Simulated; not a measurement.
## Collinear magnetic orders of 1 ML Fe on Mo(001), 2 substrate layers

Wanted: the moments of 1 ML Fe on Mo(001), 2 substrate layers and the energy of each order that was tried.

Calculated with an electronic-structure code; LDA; plane-wave spin-polarised DFT, collinear, PAW, relaxation of atoms; PAW set soft_1.

**1. The structure**

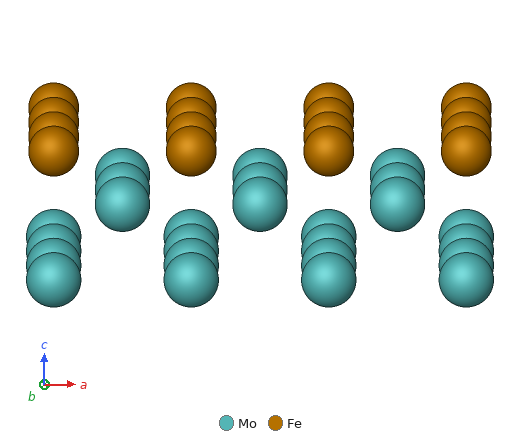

Start, viewed nearly edge on; molybdenum teal, iron orange. 3×3×1 cells are drawn. Some periodic images of atoms are drawn too.

The cell holds 3 atoms: 2 Mo and 1 Fe. Cell: a = 3.147 Å, b = 3.147 Å, c = 16.962 Å, α = 90.0°, β = 90.0°, γ = 90.0°. pseudomorphic film on a typed substrate lattice, hard-sphere layer spacings, unrelaxed, 14 A of vacuum. Vacuum lies along c.

**2. Coarse relaxation**

The free atoms are relaxed at fixed cell.

input.yaml

```yaml
crystal:
  lattice:
    - [3.14683, 0.0, 0.0]
    - [0.0, 3.14683, 0.0]
    - [0.0, 0.0, 16.961526]
  atoms:
    - { symbol: Mo, position: [0.0, 0.0, 0.412699] }
    - { symbol: Mo, position: [0.5, 0.5, 0.505462] }
    - { symbol: Fe, position: [0.0, 0.0, 0.587301], spin: 2.8 }
magnetization:
  spin_polarized: true
kpoints:
  mp_grid: { grid: [10, 10, 1] }
hamiltonian:
  xc: lda
  pseudopotentials: { kind: paw, paw: { folder: soft_1 }, xc_functional: pbe }
scf:
  occupations: { method: fermi_dirac, width: 0.15 }
  lower_state_search: "off"
relax:
  adjacent_minimum: "off"
  f_tol: 0.05
  max_steps: 40
```

On the command line:

```
$ dft run input.yaml --threads 4 --pin off --max-ram 8192MiB --backend cpu --events-out ev --progress --plain --runs-dir out
```

Numbers of over 12 decimals in the logs are rounded to 6 here.

What it wrote:

```text
band count auto-derived: 30 (N_el = 44.0; filled up to band 22; 29 by the electrons, moments and atoms)
Engine: dft, aarch64-unknown-linux-gnu
Pseudopotentials: kind: paw
Pseudopotential: Mo, paw, valence charge 14, recommended cutoff 420 eV (normal), soft_1/Mo.paw
Pseudopotential: Fe, paw, valence charge 16, recommended cutoff 420 eV (normal), soft_1/Fe.paw
Functional definition: SPW92
  exchange = slater_x
  correlation = pw_c
Crystal: 3 atoms, lattice volume = 167.962 Å³
Basis set: ecut = 420 eV, 3281 PW (Γ)
Bands: 30, of which v1, the nominal top of the filled ones, is band 22 counted from 1 (21 counted from 0)
Symmetry: 8 space group operations
Space group: P4mm (ITA 99), of the structure as read, at distance tolerance 5.5e-5 Å
Magnetic group: BNS 99.163 (UNI 823), of the structure as read, at distance tolerance 5.5e-5 Å
k-points: 21 of 100
Non-local potential: Mo, projectors of the file, l = 0: 3, l = 1: 2, l = 2: 2, l = 3: 1
Non-local potential: Fe, projectors of the file, l = 0: 3, l = 1: 2, l = 2: 3, l = 3: 1
PAW form: soft (Blöchl's): semilocal exchange-correlation on the pseudo side does not see the compensation charge
PAW frozen core: Mo, regenerated for the run's functional, and the local potential with it (the file was generated under x = pbe(κ = 0.804, μ = 0.219515), c = pbe(β = 0.066725))
PAW frozen core: Fe, regenerated for the run's functional, and the local potential with it (the file was generated under x = pbe(κ = 0.804, μ = 0.219515), c = pbe(β = 0.066725))
PAW one-centre angular grid: Mo, 590 points (default); XC on 64 Gauss nodes
PAW one-centre angular grid: Fe, 590 points (default); XC on 64 Gauss nodes
Initial density: superposition of atomic densities (neutral atoms: chi_scale 0, normalization atom)
Starting moments: Σ|m| = 2.8 μB on 1 of 3 sites
Initial wavefunctions: pseudopotential atomic-orbital guess
Functional: x = slater, c = lda
SCF iter   1: F=—  HF=-14106.255187 eV  |F-HF|=—  |Δ(HF+E_count)|=         —  Δρ=1.22e-1 (↑3.96e-2 ↓1.22e-1)  dr2=1.19e2  dr2_m=3.81e0  M=1.346 μB ∫|m|=1.415 μB  β_m=0.30  ethr=3.10e-3  ⟨swp⟩=7.6  Hψ=6175  notcnv=0
preconditioner: auto → LDOS  [metal: Δε(μ)=0.016 eV  Ē_g=5.098 eV  σ=0.150 eV  W_gap=0.03  n_scr=30 (ndim 8)  ℏωp=12.8 eV  f_vac=0.595  D(μ)=4.63/eV (n_scr^D=32)]
spin=Collinear: LDOS preconditioning applied to the charge; magnetization (m = ρ↑ − ρ↓) channel mixes plain (no charge-response kernel on spin).
SCF iter   2: F=—  HF=-14102.281359 eV  |F-HF|=—  |Δ(HF+E_count)|=    3.97e0  Δρ=6.78e-2 (↑2.74e-2 ↓6.78e-2)  dr2=4.31e1  dr2_m=9.06e-1  M=1.489 μB ∫|m|=1.607 μB  β_m=0.30  ethr=3.10e-3  ⟨swp⟩=3.3  Hψ=2902  notcnv=0
SCF iter   3: F=—  HF=-14101.021393 eV  |F-HF|=—  |Δ(HF+E_count)|=    1.26e0  Δρ=2.41e-2 (↑1.60e-2 ↓2.41e-2)  dr2=6.87e0  dr2_m=2.41e-1  M=2.325 μB ∫|m|=2.640 μB  β_m=1.00  ethr=3.10e-3  ⟨swp⟩=3.7  Hψ=2764  notcnv=0
SCF iter   4: F=—  HF=-14100.866485 eV  |F-HF|=—  |Δ(HF+E_count)|=   1.55e-1  Δρ=1.76e-2 (↑8.57e-3 ↓1.76e-2)  dr2=2.94e0  dr2_m=4.14e-2  M=2.207 μB ∫|m|=2.508 μB  β_m=0.30  ethr=3.10e-3  ⟨swp⟩=2.7  Hψ=2252  notcnv=0
SCF iter   5: F=—  HF=-14100.801248 eV  |F-HF|=—  |Δ(HF+E_count)|=   6.52e-2  Δρ=1.41e-2 (↑4.40e-3 ↓1.41e-2)  dr2=1.04e0  dr2_m=1.03e-1  M=2.582 μB ∫|m|=2.966 μB  β_m=1.00  ethr=3.10e-3  ⟨swp⟩=2.2  Hψ=1721  notcnv=0
SCF iter   6: F=—  HF=-14100.773068 eV  |F-HF|=—  |Δ(HF+E_count)|=   2.82e-2  Δρ=3.70e-3 (↑1.68e-3 ↓3.70e-3)  dr2=1.11e-1  dr2_m=3.23e-3  M=2.673 μB ∫|m|=3.056 μB  β_m=1.00  ethr=2.35e-3  ⟨swp⟩=1.1  Hψ=1433  notcnv=0
SCF iter   7: F=—  HF=-14100.798733 eV  |F-HF|=—  |Δ(HF+E_count)|=   2.57e-2  Δρ=2.99e-3 (↑1.46e-3 ↓2.99e-3)  dr2=8.73e-2  dr2_m=1.92e-3  M=2.733 μB ∫|m|=3.134 μB  β_m=0.30  ethr=2.53e-4  ⟨swp⟩=1.8  Hψ=1591  notcnv=0
Mixer restart at iter 7: flushing history
[...]
iter 15 did not close the SCF: its close was put off for an unfilled level that stood over its bar (scf_convergence_deferred on its scf_iter line)
SCF iter  15: F=-14100.844724 eV  HF=-14100.844738 eV  |F-HF|=1.40e-5  |Δ(HF+E_count)|=   8.29e-6  Δρ=5.87e-5 (↑3.04e-5 ↓5.87e-5)  dr2=1.54e-5  dr2_m=1.71e-6  M=2.976 μB ∫|m|=3.411 μB  β_m=0.85  ethr=6.94e-8  ⟨swp⟩=2.3  Hψ=4213  notcnv=0
iter 16 did not close the SCF: its close was put off for an unfilled level that stood over its bar (scf_convergence_deferred on its scf_iter line)
SCF iter  16: F=-14100.844739 eV  HF=-14100.844739 eV  |F-HF|=3.00e-7  |Δ(HF+E_count)|=   1.15e-6  Δρ=1.76e-5 (↑1.10e-5 ↓1.76e-5)  dr2=4.89e-7  dr2_m=2.64e-7  M=2.978 μB ∫|m|=3.413 μB  β_m=0.88  ethr=3.50e-8  ⟨swp⟩=2.0  Hψ=3240  notcnv=0
iter 17 did not close the SCF: its close was put off for an unfilled level that stood over its bar (scf_convergence_deferred on its scf_iter line)
SCF iter  17: F=-14100.844738 eV  HF=-14100.844739 eV  |F-HF|=9.35e-7  |Δ(HF+E_count)|=   2.04e-7  Δρ=1.34e-5 (↑4.37e-6 ↓1.34e-5)  dr2=9.61e-7  dr2_m=5.46e-8  M=2.979 μB ∫|m|=3.414 μB  β_m=0.88  ethr=1.11e-9  ⟨swp⟩=1.0  Hψ=3248  notcnv=0
iter 18 did not close the SCF: its close was put off for an unfilled level that stood over its bar (scf_convergence_deferred on its scf_iter line)
SCF iter  18: F=-14100.844739 eV  HF=-14100.844739 eV  |F-HF|=1.39e-7  |Δ(HF+E_count)|=   8.13e-9  Δρ=4.84e-6 (↑2.96e-6 ↓4.84e-6)  dr2=1.36e-7  dr2_m=2.15e-9  M=2.979 μB ∫|m|=3.414 μB  β_m=0.72  ethr=1.11e-9  ⟨swp⟩=1.0  Hψ=2693  notcnv=0
SCF iter  19: F=-14100.844739 eV  HF=-14100.844739 eV  |F-HF|=2.40e-9  |Δ(HF+E_count)|=   6.23e-9  Δρ=6.33e-7 (↑3.85e-7 ↓6.33e-7)  dr2=2.39e-9  dr2_m=5.04e-11  M=2.979 μB ∫|m|=3.414 μB  ethr=3.10e-10  ⟨swp⟩=1.0  Hψ=2726  notcnv=0
SCF 1 converged in 19 iterations: F = -14100.844739 eV  dr2 = 2.39e-9
[...]
relax step   1: F+E_penalty+E_count = -14100.84473921 eV  Δ(F+E_penalty+E_count) = +0.000e0 eV  max|allowed force component| = 2.408e0 eV/Å  Δτ_max = 0.0000 Å  (19 SCF iters, dr2 threshold 6.25e-5 eV, accepted)
[...]
relax step   2: F+E_penalty+E_count = -14101.31182948 eV  Δ(F+E_penalty+E_count) = -4.671e-1 eV  max|allowed force component| = 6.639e-1 eV/Å  Δτ_max = 0.1955 Å  (8 SCF iters, dr2 threshold 1.00e-4 eV, accepted)
[...]
relax step   4: F+E_penalty+E_count = -14101.36076951 eV  Δ(F+E_penalty+E_count) = -5.652e-3 eV  max|allowed force component| = 2.865e-2 eV/Å  Δτ_max = 0.0266 Å  (8 SCF iters, dr2 threshold 4.50e-6 eV, accepted)
[...]
relax step   5: F+E_penalty+E_count = -14101.36076960 eV  Δ(F+E_penalty+E_count) = -9.214e-8 eV  max|allowed force component| = 2.872e-2 eV/Å  Δτ_max = 0.0000 Å  (3 SCF iters, accepted)
SCF converged after 3 iterations
Magnetization: 2.6604 μB (23.3302 up, 20.6698 down)
Absolute magnetization: 2.9203 μB (∫|ρ↑−ρ↓|, with the PAW one-centre terms)
Spin contamination: 0.2125 ħ² per cell (⟨S²⟩ above its minimum at these occupations)
Per-site moments (μB) at R_I (Å): [(0.252264, 1.033512), (-0.055478, 1.043059), (2.257784, 1.033512)]
Free energy (F): -14101.360770 eV
Harris-Foulkes:  -14101.360770 eV  (|F-HF|=2.37e-9)
Internal energy: -14101.039832 eV  (E = F + TS)
E sigma→0 (E₀):  -14101.200301 eV
Entropy (-TS):   -0.320938 eV (-106.979 meV/atom)
Fermi energy:    1.926091 eV
--- Per-component energies (eV) ---
  E_band       = -1111.987387
  E_kinetic    = 1176.787886
  E_local      = -34078.526037  (includes V_loc(G=0)·N_el)
  E_nonlocal   = 608.472049
  E_hartree    = 16207.974221
  E_xc         = -456.495521
  E_vxc        = -575.584010  (∫ρ·V_xc dr)
  E_paw        = -7525.430322  (= ΣΔE_a)
  E_vpaw       = -659.084883  (= ΣTr[D̂ρ^β])
  E_aug_tail   = -0.000829  (compensation charges beyond the density's cutoff)
  E_ewald      = 9964.831553
  E_core_change = 1.347167  (= ΣΔE_core)
  E_smearing   = -0.320938  (= −TS)
  E_closure    = -0.000000  (closes the sum)
  Σ components = -14101.360770   (vs F -14101.360770, Δ=0.00e0)
--- Forces (eV/Å), atoms counted from 1 ---
  atom   1  Mo    -0.00000000     0.00000000     0.02285494
  atom   2  Mo     0.00000000     0.00000000     0.00589577
  atom   3  Fe    -0.00000000     0.00000000    -0.02870123
  max |Σ_I F_I| component: 4.95e-5 eV/Å
--- Relaxed structure (5 steps of the walk, 5 accepted, 0 SCFs on fresh bases) ---
  F+E_penalty+E_count = -14101.36076960 eV   max|allowed force component| = 2.872e-2 eV/Å
  atoms:
    - { symbol: Mo, position: [0, 0.0, 0.426948] }
    - { symbol: Mo, position: [0.5, 0.5, 0.503850] }
    - { symbol: Fe, position: [0, 0.0, 0.574664] }
```

Run time: 24 s. Hardware: 4 threads of Arm Neoverse V1, shared host; peak memory 0.52 GiB; 88 s of CPU time.

Relaxation path:

| step | energy less that of the first step (eV) | largest force component (eV/Å) |
| --- | --- | --- |
| 1 | 0.0000 | 2.4082 |
| 2 | -0.4671 | 0.6639 |
| 3 | -0.5104 | 0.2434 |
| 4 | -0.5160 | 0.0287 |
| 5 | -0.5160 | 0.0287 |

The run keeps the 8 symmetry operations that it works with, so distortions that break them were not tested.

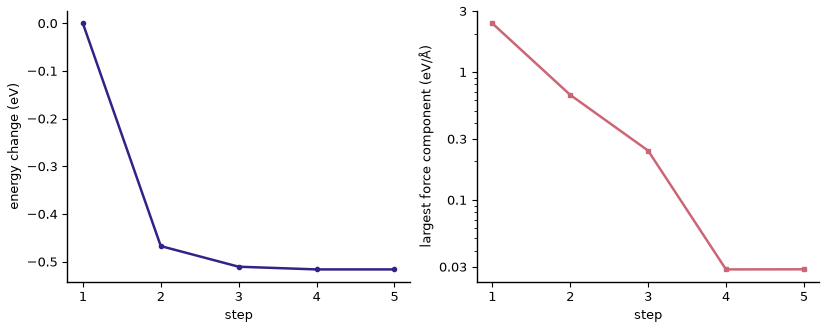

Energy and largest force along the relaxation.

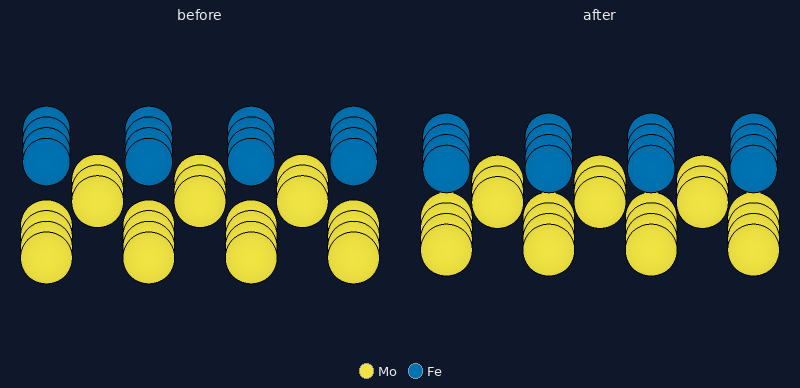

The structure before and after the relaxation, drawn at the same scale.

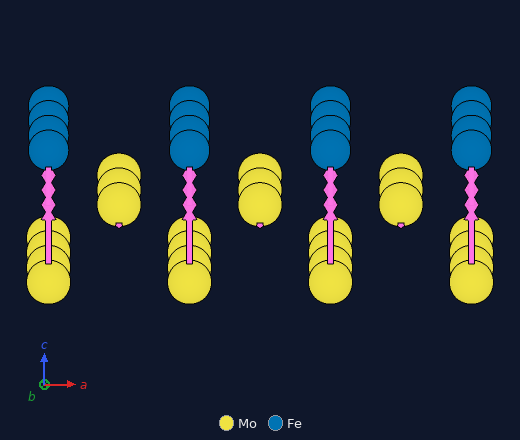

Displacements in the relaxation, exaggerated; the longest in the cell stands for 0.24 Å. 3×3×1 cells are drawn. Some periodic images of atoms are drawn too.

The atoms that moved most (Å):

| atom | dx | dy | dz | length |
| --- | --- | --- | --- | --- |
| Mo1 | 0.000 | 0.000 | 0.242 | 0.242 |
| Fe3 | 0.000 | 0.000 | -0.214 | 0.214 |
| Mo2 | 0.000 | 0.000 | -0.027 | 0.027 |

Final coordinates:

```cif
data_structure
_symmetry_space_group_name_H-M 'P 1'
_symmetry_Int_Tables_number 1
_cell_length_a 3.1468
_cell_length_b 3.1468
_cell_length_c 16.9615
_cell_angle_alpha 90.000
_cell_angle_beta 90.000
_cell_angle_gamma 90.000
_cell_volume 167.96
loop_
_atom_site_label
_atom_site_type_symbol
_atom_site_fract_x
_atom_site_fract_y
_atom_site_fract_z
_atom_site_occupancy
Mo1 Mo 0.00000 0.00000 0.42695 1
Mo2 Mo 0.50000 0.50000 0.50385 1
Fe3 Fe 0.00000 0.00000 0.57466 1
```

The relaxation ends 172 meV an atom lower, with a largest force component of 0.029 eV/Å.

**3. Relaxation**

Starting from the last geometry, the atoms are relaxed further.

input.yaml, the sections that differ from step 2:

```yaml
crystal:
  lattice:
    - [3.14683, 0.0, 0.0]
    - [0.0, 3.14683, 0.0]
    - [0.0, 0.0, 16.961526]
  atoms:
    - { symbol: Mo, position: [0.0, 0.0, 0.42694834] }
    - { symbol: Mo, position: [0.5, 0.5, 0.50384957] }
    - { symbol: Fe, position: [0.0, 0.0, 0.57466409], spin: 2.8 }
kpoints:
  mp_grid: { grid: [14, 14, 1] }
relax:
  adjacent_minimum: "off"
  f_tol: 0.01
  max_steps: 60
# magnetization, hamiltonian, scf: as in step 2
```

What it wrote:

```text
[...]
Crystal: 3 atoms, lattice volume = 167.962 Å³
Basis set: ecut = 420 eV, 3281 PW (Γ)
Bands: 30, of which v1, the nominal top of the filled ones, is band 22 counted from 1 (21 counted from 0)
Symmetry: 8 space group operations
[...]
k-points: 36 of 196
[...]
Starting moments: Σ|m| = 2.8 μB on 1 of 3 sites
[...]
SCF iter   1: F=—  HF=-14106.480842 eV  |F-HF|=—  |Δ(HF+E_count)|=         —  Δρ=1.08e-1 (↑3.49e-2 ↓1.08e-1)  dr2=7.98e1  dr2_m=3.11e0  M=1.455 μB ∫|m|=1.544 μB  β_m=0.30  ethr=3.10e-3  ⟨swp⟩=8.3  Hψ=11602  notcnv=0
[...]
SCF iter  18: F=-14101.359057 eV  HF=-14101.359057 eV  |F-HF|=3.24e-10  |Δ(HF+E_count)|=   1.48e-9  Δρ=3.98e-7 (↑2.52e-7 ↓3.98e-7)  dr2=3.79e-10  dr2_m=8.26e-11  M=2.657 μB ∫|m|=2.914 μB  ethr=8.43e-12  ⟨swp⟩=1.0  Hψ=5711  notcnv=0
SCF 1 converged in 18 iterations: F = -14101.359057 eV  dr2 = 3.79e-10
[...]
relax step   1: F+E_penalty+E_count = -14101.35905657 eV  Δ(F+E_penalty+E_count) = +0.000e0 eV  max|allowed force component| = 3.735e-2 eV/Å  Δτ_max = 0.0000 Å  (18 SCF iters, dr2 threshold 2.50e-6 eV, accepted)
[...]
relax step   2: F+E_penalty+E_count = -14101.35915140 eV  Δ(F+E_penalty+E_count) = -9.483e-5 eV  max|allowed force component| = 2.329e-2 eV/Å  Δτ_max = 0.0021 Å  (7 SCF iters, accepted)
[...]
relax step   3: F+E_penalty+E_count = -14101.35921635 eV  Δ(F+E_penalty+E_count) = -6.494e-5 eV  max|allowed force component| = 1.620e-3 eV/Å  Δτ_max = 0.0037 Å  (7 SCF iters, accepted)
SCF converged after 7 iterations
Magnetization: 2.6313 μB (23.3156 up, 20.6844 down)
Absolute magnetization: 2.8909 μB (∫|ρ↑−ρ↓|, with the PAW one-centre terms)
[...]
Per-site moments (μB) at R_I (Å): [(0.252674, 1.029997), (-0.056419, 1.041334), (2.227363, 1.029997)]
Free energy (F): -14101.359216 eV
[...]
Internal energy: -14101.035697 eV  (E = F + TS)
E sigma→0 (E₀):  -14101.197457 eV
Entropy (-TS):   -0.323519 eV (-107.840 meV/atom)
Fermi energy:    1.922837 eV
[...]
--- Forces (eV/Å), atoms counted from 1 ---
  atom   1  Mo    -0.00000000     0.00000000     0.00150105
  atom   2  Mo     0.00000000     0.00000000    -0.00156083
  atom   3  Fe    -0.00000000     0.00000000     0.00023654
  max |Σ_I F_I| component: 1.77e-4 eV/Å
--- Relaxed structure (3 steps of the walk, 3 accepted, 0 SCFs on fresh bases) ---
  F+E_penalty+E_count = -14101.35921635 eV   max|allowed force component| = 1.620e-3 eV/Å
  atoms:
    - { symbol: Mo, position: [0, 0.0, 0.427110] }
    - { symbol: Mo, position: [0.5, 0.5, 0.504029] }
    - { symbol: Fe, position: [0, 0.0, 0.574323] }
```

Run time: 27 s. Hardware: 4 threads; peak memory 0.6 GiB.

Step by step:

| step | energy less that of the first step (eV) | largest force component (eV/Å) |
| --- | --- | --- |
| 1 | 0.0000 | 0.0374 |
| 2 | -0.0001 | 0.0233 |
| 3 | -0.0002 | 0.0016 |

The run keeps the 8 symmetry operations that it works with, so distortions that break them were not tested.

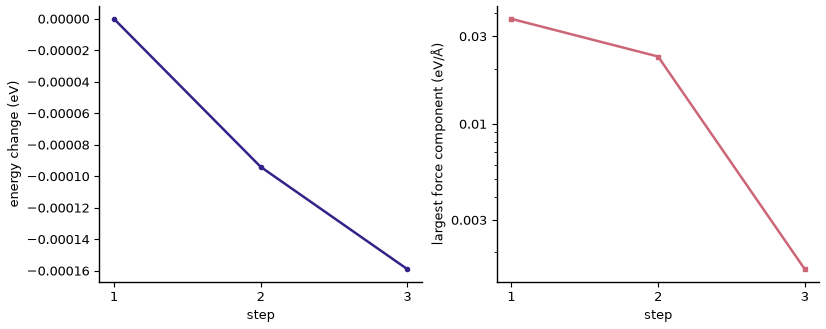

Energy and largest force along the relaxation.

The relaxed structure:

```xyz
3
Lattice="3.1468 0.0000 0.0000 0.0000 3.1468 0.0000 0.0000 0.0000 16.9615" Properties=species:S:1:pos:R:3
Mo    0.0000    0.0000    7.2444
Mo    1.5734    1.5734    8.5491
Fe    0.0000    0.0000    9.7414
```

From the first step to the last the energy fell by 0.000 eV, and the largest move was 0.006 Å (Fe3).

**4. Start 1: ferro +**

A self-consistent run from these starting moments shows which magnetic state they lead to.

All moments start parallel, the simplest order.

input.yaml, the sections that differ from step 3:

```yaml
crystal:
  lattice:
    - [3.14683, 0.0, 0.0]
    - [0.0, 3.14683, 0.0]
    - [0.0, 0.0, 16.961526]
  atoms:
    - { symbol: Mo, position: [0.0, 0.0, 0.42710971] }
    - { symbol: Mo, position: [0.5, 0.5, 0.50402927] }
    - { symbol: Fe, position: [0.0, 0.0, 0.57432302], spin: 2.8 }
checkpoint:
  write: ground.run
  compress: false
  write_wavefunctions: false
  write_every: 100000
# magnetization, kpoints, hamiltonian, scf: as in step 3
# relax: removed
```

What it wrote:

```text
[...]
Crystal: 3 atoms, lattice volume = 167.962 Å³
Basis set: ecut = 420 eV, 3281 PW (Γ)
Bands: 30, of which v1, the nominal top of the filled ones, is band 22 counted from 1 (21 counted from 0)
Symmetry: 8 space group operations
[...]
k-points: 36 of 196
[...]
Starting moments: Σ|m| = 2.8 μB on 1 of 3 sites
[...]
SCF iter   1: F=—  HF=-14106.507692 eV  |F-HF|=—  |Δ(HF+E_count)|=         —  Δρ=1.08e-1 (↑3.49e-2 ↓1.08e-1)  dr2=7.99e1  dr2_m=3.13e0  M=1.453 μB ∫|m|=1.543 μB  β_m=0.30  ethr=3.10e-3  ⟨swp⟩=8.3  Hψ=11657  notcnv=0
[...]
SCF iter  24: F=-14101.359216 eV  HF=-14101.359216 eV  |F-HF|=3.64e-12  |Δ(HF+E_count)|=  4.13e-10  Δρ=3.38e-8 (↑3.38e-8 ↓2.28e-8)  dr2=3.83e-12  dr2_m=6.56e-13  M=2.631 μB ∫|m|=2.887 μB  ethr=1.00e-12  ⟨swp⟩=1.0  Hψ=4831  notcnv=0
SCF 1 converged in 24 iterations: F = -14101.359216 eV  dr2 = 3.83e-12
[...]
SCF converged after 24 iterations
an eigenvalue changed by more than its tolerance at an iteration that met the thresholds in force, so the SCF went on 6 times, its first undamped step at iteration 18: the last check found none over its tolerance
Magnetization: 2.6314 μB (23.3157 up, 20.6843 down)
Absolute magnetization: 2.8911 μB (∫|ρ↑−ρ↓|, with the PAW one-centre terms)
[...]
Per-site moments (μB) at R_I (Å): [(0.252693, 1.029997), (-0.056443, 1.041334), (2.227476, 1.029997)]
Free energy (F): -14101.359216 eV
[...]
Internal energy: -14101.035707 eV  (E = F + TS)
E sigma→0 (E₀):  -14101.197462 eV
Entropy (-TS):   -0.323509 eV (-107.836 meV/atom)
Fermi energy:    1.922854 eV
[...]
```

Wall time 21 s (4 threads); peak memory 0.57 GiB.

Site moment by atom:

| atom | site moment (μB) |
| --- | --- |
| Mo1 | 0.25 |
| Mo2 | -0.06 |
| Fe3 | 2.23 |

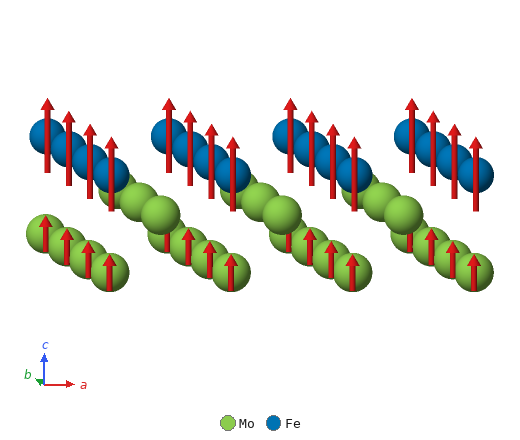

Site moment as arrows, the longest 2.23 μB. Up and down stand for the sign. Arrows give size and sign along the axis of quantisation, drawn up and down the page. Each arrow also spans its atom, so small moments look longer than they are. 3×3×1 cells are drawn. Some periodic images of atoms are drawn too.

The run ends ferromagnetic, with moments up to 2.23 μB.

[end of part 1 of 2]

[Logs and program files are shortened in this print: banners, set-up blocks, solver, clock and traceback lines can be left out without a mark of their own.]

[Logs are printed without paths, hosts, clocks, repeated set-up lines and the standing remarks that a program may print on its own settings, such as how far it seeks lower states.]

[Hosts, paths, dates, database ids (printed as entryN), source tags and the programs' standing remarks are cut or masked in the printed files.]

[Where a cell is said to come from a database of computed structures, the database is the Materials Project.]
